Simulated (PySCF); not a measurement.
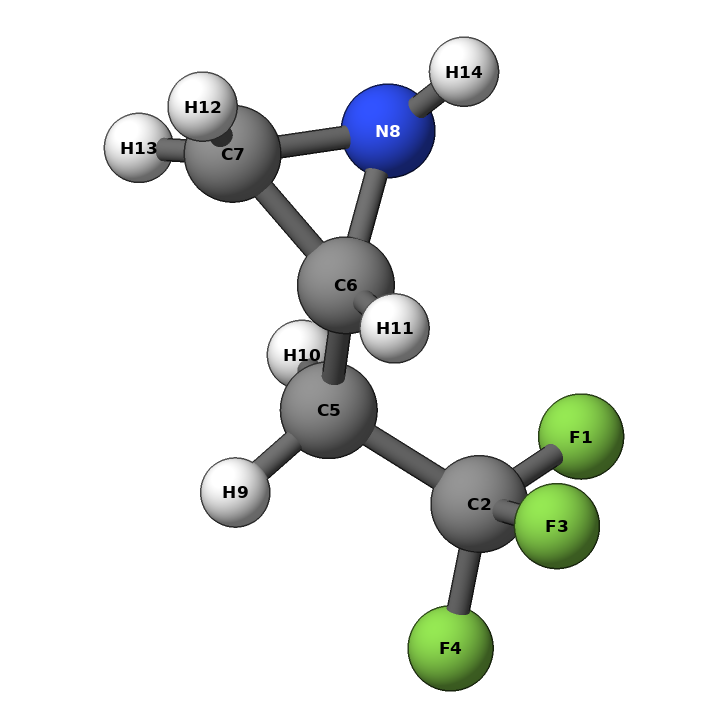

Geometry: an image of a reaction path computed with GFN2-xTB, not a minimum. Method: GIAO PBE0/pcSseg-1 NMR shielding, non-relativistic, gas phase (PySCF 2.14.0). Principal shieldings σ11 ≤ σ22 ≤ σ33, span Ω = σ33 − σ11, skew κ = 3(σiso − σ22)/Ω.

Give the shielding tensors of the N atoms.

```
atom    σ11    σ22    σ33   σiso      Ω      κ
  N8  153.1  252.2  303.9  236.4  150.8  −0.31
```

Shieldings and span in ppm.

Time and hardware: the PBE0/pcSseg-1 NMR shielding run behind this (14 atoms in its input) took 15 s on one thread of Arm Neoverse V1, with a peak memory of 0.77 GiB. The host was shared, so the time is rough.
